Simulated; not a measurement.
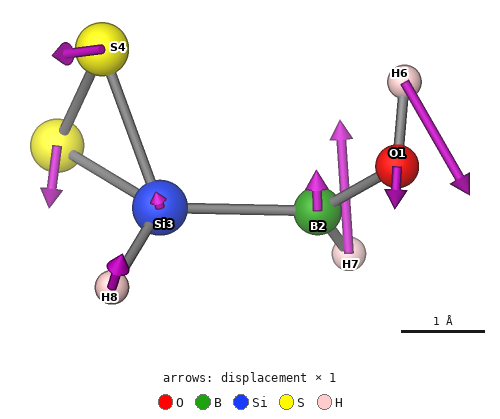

This is a relaxation of BSiH$_{3}$S$_{2}$O. The starting structure is drawn; purple arrows show the displacements, at their true length. The two geometries are superimposed by the best rigid fit.

A ball-and-stick model, seen face on.

The run was meant to prepare an end point of a later path (torsion) calculation, from a guessed geometry; whether the relaxed structure still is that end point isn't judged here.

These are results of RKS CAM-B3LYP-D4/def2-SVP, not measurements.

The input:
```yaml
crystal:
  periodic: [false, false, false]
  atoms:
    - { symbol: O, position_ang: [-0.0206, 1.1536, 1.6784] }
    - { symbol: B, position_ang: [0.7003, 0.5578, 0.6045] }
    - { symbol: Si, position_ang: [-0.0381, -0.9933, -0.3249] }
    - { symbol: S, position_ang: [-1.7488, -0.5155, -1.3228] }
    - { symbol: S, position_ang: [0.0006, -0.8165, -2.4511] }
    - { symbol: H, position_ang: [-0.6185, 1.8947, 1.1999] }
    - { symbol: H, position_ang: [1.7876, 0.9944, 0.3057] }
    - { symbol: H, position_ang: [0.0297, -2.3323, 0.2544] }
basis:
  gaussian: { orbitals: def2-SVP }
hamiltonian:
  xc: cam_b3lyp
  dispersion: d4
relax:
  f_tol: 0.015
  max_steps: 40
output:
  orbitals: {}
```

Command:
```bash
dft run input.yaml --threads 2 --pin off --max-ram 3072MiB --backend cpu --events-out ev --progress --plain --runs-dir out
```

**Atoms of which element are displaced furthest, and by how much?**

Hydrogen: up to 1.63 Å, against 0.83 Å for sulfur.

**What did the optimiser do to the structure, and how much energy did it gain?**

The atom that moves furthest after the best rigid fit is H7 (1.63 Å). Largest moves by element: H 1.63 Å, S 0.83 Å, O 0.53 Å, B 0.51 Å, Si 0.22 Å. Among the contacts that change: O1–H6 1.066 → 0.966 Å, Si3–S4 2.037 → 2.128 Å, O1–B2 1.424 → 1.342 Å, S4–S5 2.103 → 2.175 Å. Bond angles that change, for instance: B2–O1–H6 103.7° → 114.1°, B2–Si3–S4 111.4° → 114.3°, Si3–S4–S5 62.0° → 59.3°. Among other motions, torsion angles change about O1–B2 by about 90°, B2–Si3 by about 80°. The energy falls by 1.238 eV in 21 accepted moves (22 points after the start). Largest force component: 3.4 eV/Å at the start, 0.012 eV/Å at the end. The line search rejected the trial step at point 15 of the run, counted from 0. The forces were under the threshold at step 20 (counted from 0), but the run went on from there.

Run time: the CAM-B3LYP-D4/def2-SVP relaxation behind this (8 atoms in its input) needed 75 s on 2 threads of Arm Neoverse V1, with a peak memory of 0.25 GiB. The host was shared, so the time is rough. The program was a development build.
